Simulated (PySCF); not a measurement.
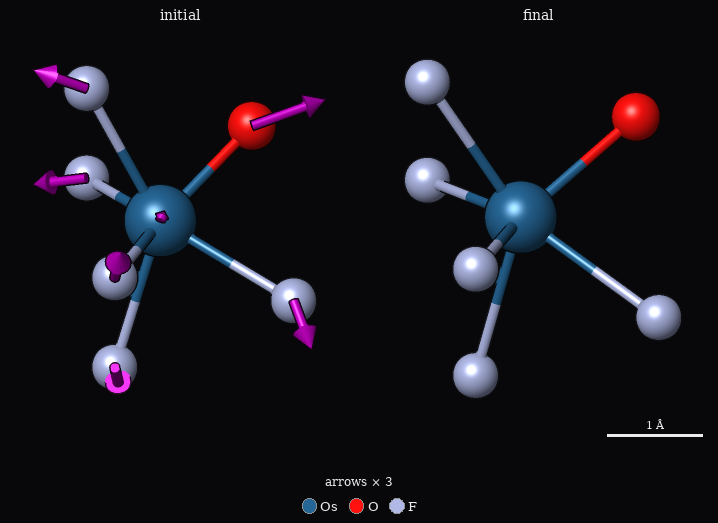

The structure of OsOF₅ (charge +1) before (left) and after (right) a relaxation, at one scale. The purple arrows give the displacements, 3 times their true length.

Style: ball-and-stick. Shown from a free direction.

Theory: RKS TPSS, Os def2-SVP with ECP60, O def2-SVP, F def2-SVP; non-relativistic Hamiltonian with scalar-relativistic core potentials; density fitting in PySCF 2.14.0. (symmetry kept (Cs))

**What changed between the two?**

The energy falls by 6.157 eV in 8 geometry steps. The largest force component goes from 20 to 0.019 eV/Å. The O atom moves most after the best rigid fit: 0.28 Å. Largest moves by element: O 0.28 Å, F 0.22 Å, Os 0.04 Å. Among the contacts that change: O–Os 1.465 → 1.684 Å, F–Os 1.686 → 1.866 Å. Bond angles that change, for instance: O–Os–F 81.2° → 90.4°, F–Os–F 81.2° → 89.4°, F–Os–F 82.6° → 76.4°.

Run time: the PySCF run behind this (7 atoms in its input) took 48 s of wall time on 2 threads of Arm Neoverse V2. The host was shared with other jobs, which can slow a run.
